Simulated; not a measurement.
## Electronic structure of CH$_{5}$NSSi in real space

```xyz
9

N    -0.8999    0.5525   -1.0710
Si    0.6265    0.2928   -0.2997
C     0.2306   -0.5944    1.3380
S    -1.2561   -1.1762    1.6962
H    -1.6596   -0.0126   -0.6683
H    -0.9868    0.6431   -2.0841
H     1.6183   -0.5871   -1.0337
H     1.3624    1.5680    0.0290
H     1.0532   -0.7325    2.0766
```

Computed with an electronic-structure code, RKS PBE-D4/def2-SVP.

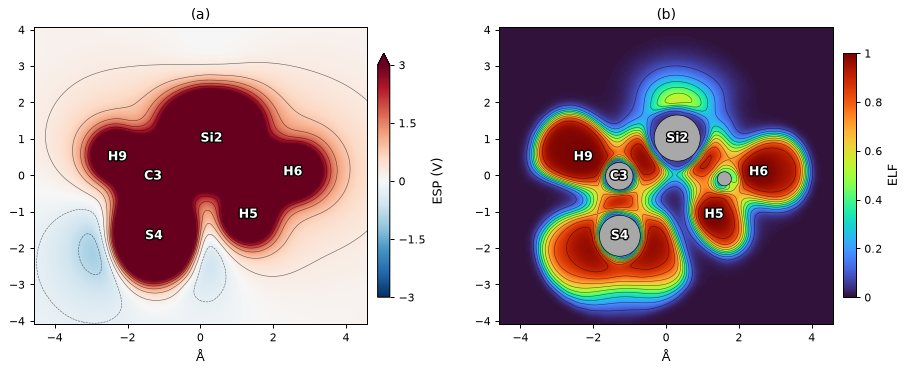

Figure 1. (a) electrostatic potential; (b) ELF on the plane of atoms Si2, C3 and H9. Grey discs cover the atomic cores in the ELF map.

Interpret the plot.

The section cuts through Si, C, S and H sites. C–S (1.64 Å): the ELF peaks at about 0.90 between the atoms (a covalent bond). C–Si (1.90 Å): the ELF peaks at about 1 between the atoms: a shared electron pair. C–H (1.11 Å): the ELF climbs to about 1 towards the hydrogen, as it does in any bond to H (a covalent bond by its length). The ELF also peaks beside S4, away from the bonds: lone-pair regions. In this plane, outside the dense part of the molecule, the potential is most negative (−1.0 V) near S4.

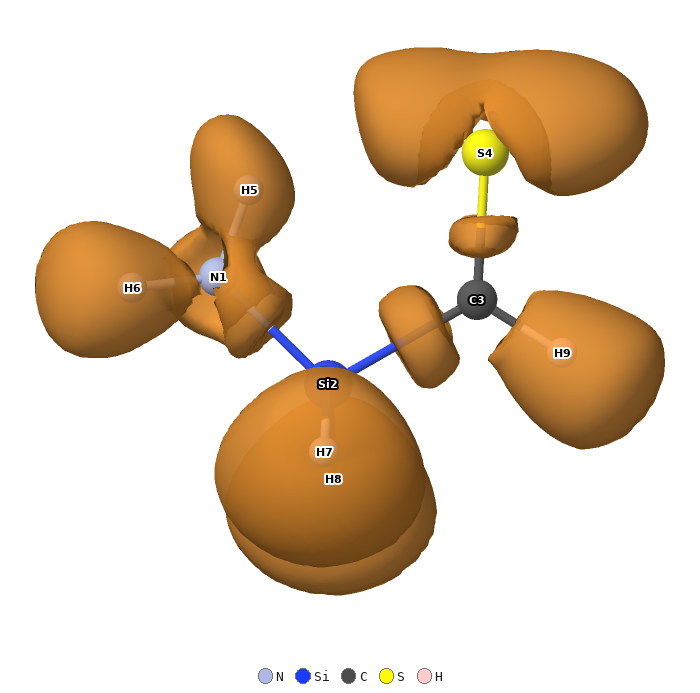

Figure 2. Isosurface of the ELF at 0.8 (orange), seen across its widest extent. Only the valence region is drawn (cores and ρ < 0.01 e/Å³ removed).

Identify the bonds, lone pairs and shells in this picture.

At this value the surface marks out one region between bonded C–S atoms (shared pairs), one region between bonded C–Si atoms (shared pairs), three regions around hydrogen nuclei, one ring or bowl of non-bonding electrons around S and one joined region spread over several atoms (H, N), in which their bonds and any lone pairs are merged. Profiles from the grid: Si–N (1.73 Å): the ELF peaks at about 0.90 between the atoms; a polar covalent bond.

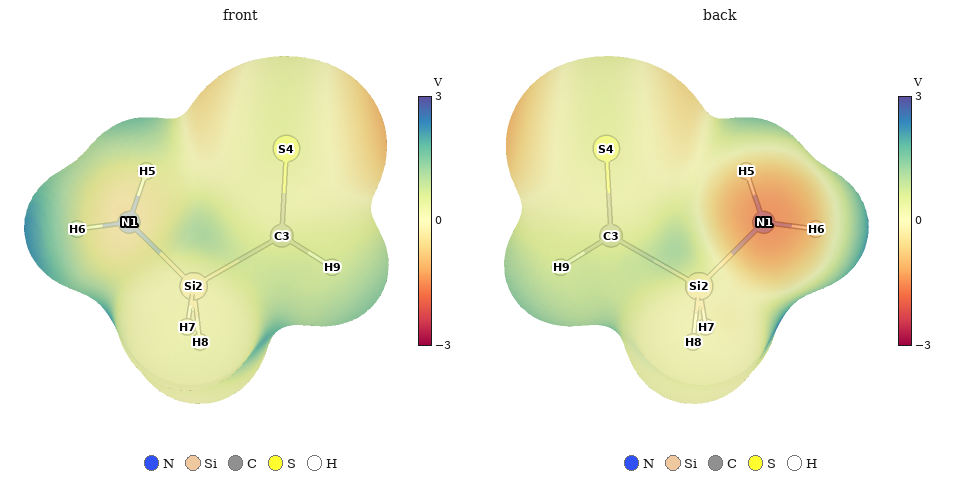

Figure 3. The electrostatic potential painted on the density surface at 0.004 e/bohr³, seen from the front and from behind; red is negative and blue positive.

Which sites attract a positive test charge, and which a negative one?

A positive charge is drawn to the negative regions and a negative charge to the positive ones. The most negative region (about −1.5 V, or −35 kcal/mol for a unit charge) lies over N1, the most positive (about +2.2 V, or +51 kcal/mol for a unit charge) over Si2 and H6. N1 is a likely acceptor of a hydrogen bond.

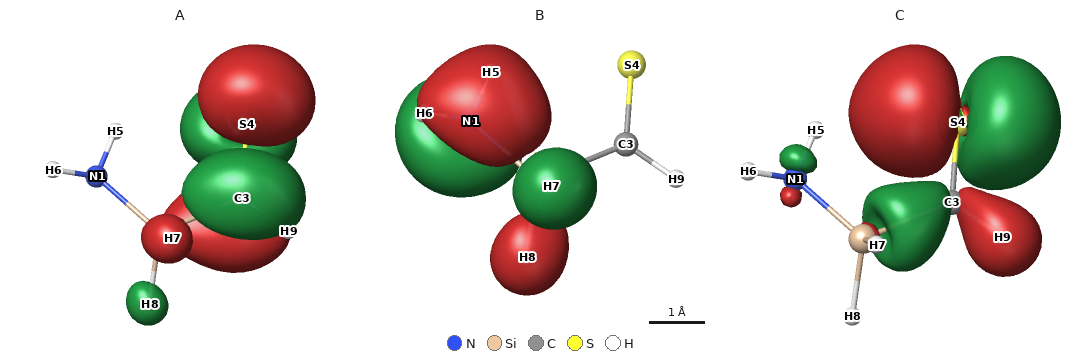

Figure 4. Three frontier orbitals at ±0.1 Å⁻³ᐟ² (green and red are the two phases), in no order.

Order the three orbitals by energy and name them.

B is the HOMO−1 (−5.80 eV). By Hirshfeld shares it lies mainly on N1 (about 65 %); largely a lone pair of N1. C is the HOMO (−5.22 eV). Its weight (Hirshfeld) is mainly on S4 (about 75 %), C3 (about 10 %) and Si2 (about 5 %); largely a lone pair of S4. A is the LUMO (−3.55 eV). Its weight (Hirshfeld) is mainly on S4 (about 45 %) and C3 (about 40 %); π-antibonding (π*) across S4–C3.

What is the HOMO–LUMO gap?

1.67 eV between the orbital energies.

The PBE-D4/def2-SVP relaxation behind this (9 atoms in its input) needed 1.9 min of wall time on one thread of Intel Xeon at 2.5 GHz (Skylake/Cascade Lake), with a peak memory of 0.16 GiB. The command was `dft run input.yaml --threads 1 --pin off --max-ram 2048MiB --backend cpu --events-out ev --progress --plain --runs-dir out`. The host was shared with other jobs. The program was a development build.
